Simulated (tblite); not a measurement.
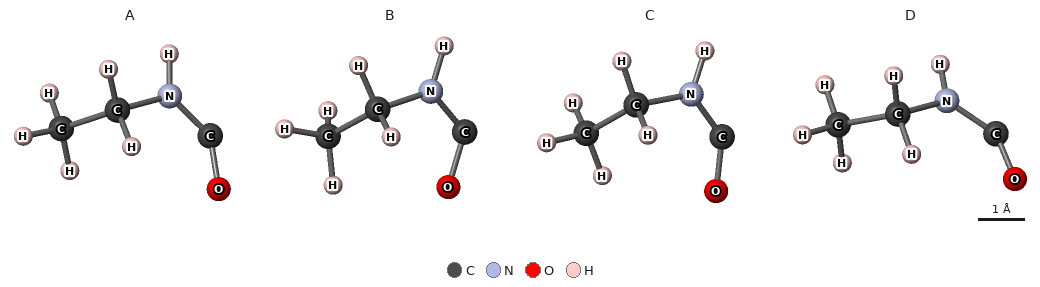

4 geometries from one relaxation of C3H6NO (multiplicity 2), in shuffled order. Style: ball-and-stick. Shown at a tilt.

The calculation used tblite 0.8.0, GFN2-xTB geometry optimisation, gas phase. 

Question: Order the frames from highest to lowest energy.

Answer: B, C, A, D. They are steps 0, 51, 68, 92, at +74.1 kJ/mol, +5.33 kJ/mol, +2.47 kJ/mol relative to the last. The energy falls by 74.1 kJ/mol in 92 geometry steps. The atom that moves furthest after the best rigid fit is the O atom (1.37 Å). By element the largest moves are O 1.37 Å, H 1.09 Å, C 0.45 Å, N 0.34 Å. Among the contacts that change: C–N 1.416 → 1.313 Å, C–O 1.265 → 1.204 Å, H–N 1.044 → 1.009 Å, C–H 1.130 → 1.095 Å. Among the angles between lasting bonds that change: N–C–O 117.3° → 133.2°, C–C–H 105.7° → 110.5°, C–C–H 106.4° → 110.7°. Among other motions, groups turn about C–N by about 65°. Cost: 0.85 s on 1 thread of AMD EPYC, with other jobs on the host.
